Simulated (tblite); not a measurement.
Geometry relaxation, with input and output: C₈H₅O₂ (charge −1) (part 1 of 2)

C₈H₅O₂, charge −1, SMILES C#Cc1ccc(O)cc1[O-], computed with GFN2-xTB geometry optimisation, gas phase (tblite 0.8.0).

It belongs to a series of runs on one base structure; here: H on C replaced by OH.

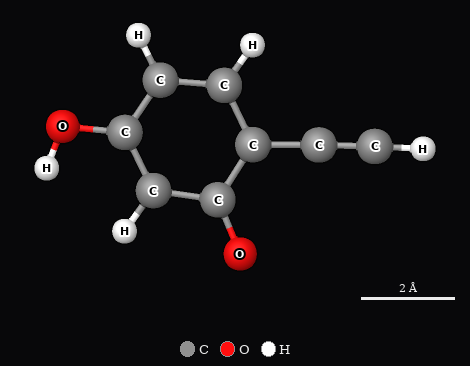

Figure 1. The structure as given in the input (ball-and-stick view, seen on its broad side). Bond lengths as drawn: C–C 1.21 to 1.43 Å, C–H 1.05 to 1.09 Å, C–O 1.27 to 1.36 Å and H–O 0.98 Å.

Input file:
```
{"job": {"kind": "relax", "xc": "GFN2-xTB", "basis": "xTB"}, "charge": -1, "multiplicity": 1}
C      3.435900     1.128200    -0.221800
C      2.287000     0.750700    -0.154100
C      0.937100     0.281300    -0.049600
C     -0.071000     1.201300    -0.472800
C     -1.415700     0.842500    -0.407000
C     -1.756700    -0.413700     0.044200
O     -3.074100    -0.750600     0.090900
C     -0.757300    -1.311900     0.459800
C      0.622600    -1.023300     0.429500
O      1.470300    -1.890200     0.820000
H      4.440500     1.434200    -0.275900
H      0.209900     2.174500    -0.822400
H     -2.186500     1.541900    -0.719700
H     -3.093700    -1.662000     0.438700
H     -1.052500    -2.294700     0.818300
```

The first line tells a small driver script what to run in tblite; the rest is the geometry in Å.

Run as:
```bash
OMP_NUM_THREADS=1 python <driver script> task.json out
```

Output:
```
step      E/eV     max force
  0    -760.37590    2.386
  1    -760.48167    1.436
  2    -760.51058    0.943
  3    -760.50850    1.352
  4    -760.52078    0.203
  5    -760.52368    0.190
  6    -760.52726    0.184
  7    -760.52843    0.093
  8    -760.52932    0.060
  9    -760.52969    0.055
 10    -760.52988    0.037
 11    -760.52997    0.017
 12    -760.53002    0.020
 13    -760.53006    0.016
 14    -760.53009    0.016
 15    -760.53012    0.016
 16    -760.53015    0.014
 17    -760.53017    0.014
 18    -760.53019    0.010
```

Trajectory as extended XYZ (Å, eV, eV/Å), 19 frames, from step=0 to step=18:
```
15
Properties=species:S:1:pos:R:3:forces:R:3 step=0 energy=-760.37590
C     3.4359    1.1282   -0.2218   -0.7110  -0.2490   0.0460
C     2.2870    0.7507   -0.1541   -0.0360  -0.2870   0.1440
C     0.9371    0.2813   -0.0496    0.0790   2.1980  -0.9260
C    -0.0710    1.2013   -0.4728    0.4150  -1.7700   0.7990
C    -1.4157    0.8425   -0.4070    0.5340   0.9430  -0.3890
C    -1.7567   -0.4137    0.0442    1.8830  -0.8690   0.5230
O    -3.0741   -0.7506    0.0909   -0.8790  -0.8790   0.2780
C    -0.7573   -1.3119    0.4598   -1.7330   0.6800  -0.4250
C     0.6226   -1.0233    0.4295    0.9560  -1.0940   0.5410
O     1.4703   -1.8902    0.8200   -0.4330   0.7840  -0.3470
H     4.4405    1.4342   -0.2759   -0.0720   0.0230  -0.0200
H     0.2099    2.1745   -0.8224    0.1480   0.2750  -0.1090
H    -2.1865    1.5419   -0.7197    0.0510  -0.1280   0.0420
H    -3.0937   -1.6620    0.4387   -0.1620   0.3790  -0.1540
H    -1.0525   -2.2947    0.8183   -0.0400  -0.0060  -0.0040
15
Properties=species:S:1:pos:R:3:forces:R:3 step=1 energy=-760.48167
C     3.4257    1.1246   -0.2211    0.5680   0.1690  -0.0300
C     2.2864    0.7465   -0.1521   -0.5960  -0.2550   0.0840
C     0.9382    0.3127   -0.0628    0.5170  -0.5550   0.1900
C    -0.0651    1.1760   -0.4614   -0.0380   0.6230  -0.1720
C    -1.4081    0.8560   -0.4126    0.1030  -0.3510   0.0940
C    -1.7298   -0.4261    0.0517   -0.6750   0.8810  -0.3300
O    -3.0867   -0.7632    0.0948    0.1890   0.1340  -0.0400
C    -0.7821   -1.3022    0.4538    0.8260  -0.7220   0.2960
C     0.6363   -1.0390    0.4373   -0.7380   1.1470  -0.4490
O     1.4641   -1.8790    0.8150    0.5340  -0.2880   0.1350
H     4.4394    1.4345   -0.2761   -0.3910  -0.1120   0.0130
H     0.2120    2.1784   -0.8239   -0.0140  -0.3910   0.1340
H    -2.1858    1.5401   -0.7191    0.0420  -0.0360   0.0050
H    -3.0961   -1.6566    0.4365   -0.2010  -0.3430   0.1200
H    -1.0531   -2.2947    0.8182   -0.1240   0.0980  -0.0500
15
Properties=species:S:1:pos:R:3:forces:R:3 step=2 energy=-760.51058
C     3.4308    1.1261   -0.2214   -0.8910  -0.3040   0.0560
C     2.2804    0.7438   -0.1511    0.8660   0.1930   0.0040
C     0.9435    0.3090   -0.0617   -0.0610  -0.1080  -0.0050
C    -0.0651    1.1807   -0.4625    0.1710   0.1670   0.0030
C    -1.4066    0.8532   -0.4120    0.0680  -0.0090  -0.0280
C    -1.7349   -0.4180    0.0488   -0.0530  -0.0210   0.0470
O    -3.0855   -0.7626    0.0947    0.0690   0.0080   0.0030
C    -0.7753   -1.3088    0.4564    0.0470   0.0810  -0.0570
C     0.6297   -1.0284    0.4332    0.0880   0.0940  -0.0030
O     1.4691   -1.8813    0.8161   -0.0630   0.3540  -0.1480
H     4.4355    1.4334   -0.2760   -0.0860  -0.0150  -0.0040
H     0.2120    2.1748   -0.8227    0.0270  -0.1960   0.0660
H    -2.1853    1.5396   -0.7190    0.0780  -0.0510   0.0130
H    -3.0982   -1.6597    0.4376   -0.1550  -0.1670   0.0550
H    -1.0544   -2.2938    0.8177   -0.1050  -0.0270  -0.0010
15
Properties=species:S:1:pos:R:3:forces:R:3 step=3 energy=-760.50850
C     3.4215    1.1228   -0.2208    1.2230   0.3870  -0.0720
C     2.2894    0.7453   -0.1508   -1.2410  -0.5180   0.1360
C     0.9445    0.3058   -0.0611    0.0170   0.2870  -0.1380
C    -0.0631    1.1849   -0.4630    0.1810  -0.2370   0.1440
C    -1.4054    0.8520   -0.4120    0.1050   0.1230  -0.0650
C    -1.7378   -0.4153    0.0483    0.2650  -0.2980   0.1620
O    -3.0840   -0.7620    0.0946   -0.0460  -0.1460   0.0560
C    -0.7719   -1.3103    0.4566   -0.2860   0.3050  -0.1560
C     0.6283   -1.0233    0.4317    0.2280  -0.1660   0.0930
O     1.4701   -1.8777    0.8147   -0.0920   0.3920  -0.1600
H     4.4330    1.4328   -0.2760   -0.3190  -0.0810   0.0070
H     0.2123    2.1710   -0.8214    0.0840   0.0160  -0.0090
H    -2.1842    1.5388   -0.7189    0.0780  -0.0400   0.0090
H    -3.1009   -1.6630    0.4387   -0.1230   0.0010  -0.0080
H    -1.0561   -2.2938    0.8176   -0.0740  -0.0250   0.0010
15
Properties=species:S:1:pos:R:3:forces:R:3 step=4 energy=-760.52078
C     3.4258    1.1241   -0.2210   -0.0050  -0.0140   0.0020
C     2.2847    0.7427   -0.1499   -0.0780  -0.1150   0.0540
C     0.9442    0.3077   -0.0622    0.0120   0.0670  -0.0460
C    -0.0612    1.1836   -0.4619    0.0060  -0.0920   0.0700
C    -1.4044    0.8529   -0.4126    0.1190  -0.0040  -0.0110
C    -1.7359   -0.4176    0.0497    0.0630  -0.0210   0.0370
O    -3.0842   -0.7631    0.0950   -0.0020  -0.1080   0.0460
C    -0.7740   -1.3077    0.4553   -0.0400   0.0390  -0.0330
C     0.6305   -1.0245    0.4325   -0.0580   0.1110  -0.0380
O     1.4690   -1.8737    0.8130    0.1070   0.1630  -0.0580
H     4.4308    1.4323   -0.2760   -0.0910  -0.0160  -0.0030
H     0.2130    2.1705   -0.8213    0.0860   0.0040  -0.0020
H    -2.1834    1.5384   -0.7187    0.0660  -0.0250   0.0020
H    -3.1022   -1.6635    0.4388   -0.1220  -0.0250   0.0020
H    -1.0570   -2.2941    0.8176   -0.0610   0.0370  -0.0230
15
Properties=species:S:1:pos:R:3:forces:R:3 step=5 energy=-760.52368
C     3.4251    1.1236   -0.2209   -0.1250  -0.0520   0.0090
C     2.2838    0.7404   -0.1487    0.0710  -0.0490   0.0350
C     0.9448    0.3089   -0.0632   -0.0130  -0.0190  -0.0020
C    -0.0604    1.1824   -0.4605    0.0170   0.0400   0.0070
C    -1.4019    0.8529   -0.4130    0.0060  -0.0430   0.0070
C    -1.7348   -0.4178    0.0504   -0.0260   0.0130   0.0080
O    -3.0842   -0.7651    0.0958    0.0200  -0.0270   0.0180
C    -0.7746   -1.3070    0.4546    0.0190  -0.0250   0.0020
C     0.6296   -1.0219    0.4317   -0.0080   0.0470  -0.0190
O     1.4709   -1.8697    0.8115    0.0700   0.1660  -0.0600
H     4.4283    1.4318   -0.2761   -0.0340  -0.0020  -0.0040
H     0.2145    2.1697   -0.8210    0.0740  -0.0120   0.0050
H    -2.1820    1.5377   -0.7186    0.0760  -0.0230   0.0020
H    -3.1050   -1.6646    0.4390   -0.1010  -0.0620   0.0170
H    -1.0585   -2.2935    0.8172   -0.0460   0.0470  -0.0260
15
Properties=species:S:1:pos:R:3:forces:R:3 step=6 energy=-760.52726
C     3.4223    1.1220   -0.2206   -0.1710  -0.0660   0.0120
C     2.2828    0.7350   -0.1458    0.1660   0.0150   0.0090
C     0.9455    0.3099   -0.0647   -0.0750  -0.0440   0.0300
C    -0.0576    1.1827   -0.4585   -0.0550   0.0740  -0.0400
C    -1.3984    0.8517   -0.4135   -0.0450  -0.0460   0.0250
C    -1.7344   -0.4176    0.0518   -0.0510  -0.0140  -0.0070
O    -3.0834   -0.7684    0.0975   -0.0080   0.0130   0.0040
C    -0.7747   -1.3065    0.4535    0.0490  -0.0370   0.0240
C     0.6289   -1.0166    0.4301   -0.0610   0.0040  -0.0230
O     1.4749   -1.8579    0.8071    0.1390   0.0180   0.0060
H     4.4226    1.4307   -0.2762    0.0620   0.0220  -0.0060
H     0.2188    2.1674   -0.8202    0.0690   0.0460  -0.0110
H    -2.1775    1.5359   -0.7184    0.0470   0.0110  -0.0120
H    -3.1123   -1.6686    0.4402   -0.0470  -0.0230   0.0060
H    -1.0622   -2.2915    0.8159   -0.0170   0.0280  -0.0170
15
Properties=species:S:1:pos:R:3:forces:R:3 step=7 energy=-760.52843
C     3.4207    1.1210   -0.2205   -0.0450  -0.0230   0.0040
C     2.2830    0.7326   -0.1445    0.0510  -0.0070   0.0070
C     0.9446    0.3100   -0.0650   -0.0570  -0.0170   0.0250
C    -0.0574    1.1835   -0.4582   -0.0410   0.0700  -0.0460
C    -1.3976    0.8508   -0.4133   -0.0590  -0.0360   0.0250
C    -1.7346   -0.4183    0.0525   -0.0470  -0.0050  -0.0150
O    -3.0834   -0.7697    0.0982   -0.0190   0.0170   0.0030
C    -0.7743   -1.3065    0.4532    0.0260  -0.0510   0.0300
C     0.6277   -1.0148    0.4293    0.0330  -0.0650   0.0090
O     1.4787   -1.8534    0.8056    0.0720   0.0330  -0.0050
H     4.4213    1.4306   -0.2763    0.0480   0.0150  -0.0040
H     0.2215    2.1675   -0.8202    0.0500   0.0450  -0.0100
H    -2.1752    1.5355   -0.7185    0.0210   0.0230  -0.0170
H    -3.1157   -1.6703    0.4406   -0.0280  -0.0060   0.0010
H    -1.0639   -2.2904    0.8152   -0.0070   0.0070  -0.0080
15
Properties=species:S:1:pos:R:3:forces:R:3 step=8 energy=-760.52932
C     3.4195    1.1201   -0.2203    0.0550   0.0100  -0.0020
C     2.2832    0.7300   -0.1431   -0.0440  -0.0170   0.0050
C     0.9429    0.3101   -0.0648   -0.0250   0.0170   0.0110
C    -0.0581    1.1850   -0.4587   -0.0030   0.0250  -0.0270
C    -1.3978    0.8494   -0.4127   -0.0460   0.0150   0.0050
C    -1.7354   -0.4190    0.0527    0.0010  -0.0370   0.0010
O    -3.0839   -0.7706    0.0990   -0.0310   0.0180   0.0000
C    -0.7738   -1.3073    0.4536   -0.0040  -0.0100   0.0100
C     0.6276   -1.0148    0.4288    0.0350  -0.0400   0.0080
O     1.4831   -1.8488    0.8042    0.0590  -0.0060   0.0070
H     4.4209    1.4307   -0.2765    0.0110   0.0000   0.0000
H     0.2248    2.1685   -0.8204    0.0190   0.0310  -0.0060
H    -2.1730    1.5356   -0.7189   -0.0080   0.0260  -0.0190
H    -3.1190   -1.6715    0.4409   -0.0120   0.0050  -0.0020
H    -1.0654   -2.2895    0.8145   -0.0070  -0.0370   0.0100
15
Properties=species:S:1:pos:R:3:forces:R:3 step=9 energy=-760.52969
C     3.4194    1.1197   -0.2203    0.0530   0.0100  -0.0020
C     2.2831    0.7291   -0.1426   -0.0500  -0.0080   0.0020
C     0.9415    0.3104   -0.0645    0.0060   0.0220   0.0040
C    -0.0587    1.1861   -0.4595   -0.0090  -0.0070  -0.0090
C    -1.3988    0.8491   -0.4123    0.0030   0.0190   0.0000
C    -1.7357   -0.4200    0.0528    0.0070  -0.0020  -0.0060
O    -3.0847   -0.7706    0.0992   -0.0190   0.0020   0.0060
C    -0.7735   -1.3078    0.4539   -0.0020  -0.0190   0.0080
C     0.6280   -1.0155    0.4287    0.0470  -0.0260   0.0120
O     1.4861   -1.8475    0.8039    0.0190   0.0080  -0.0040
H     4.4213    1.4309   -0.2766   -0.0110  -0.0090   0.0020
H     0.2264    2.1697   -0.8206    0.0020   0.0140  -0.0010
H    -2.1723    1.5362   -0.7195   -0.0280   0.0250  -0.0190
H    -3.1205   -1.6718    0.4409   -0.0120   0.0150  -0.0060
H    -1.0661   -2.2898    0.8144   -0.0060  -0.0430   0.0120
```

The GFN2-xTB geometry optimisation behind this (15 atoms in its input) took 0.1 s on one thread of Arm Neoverse V2, with a peak memory of 0.18 GiB. The host was shared, so the time is rough.
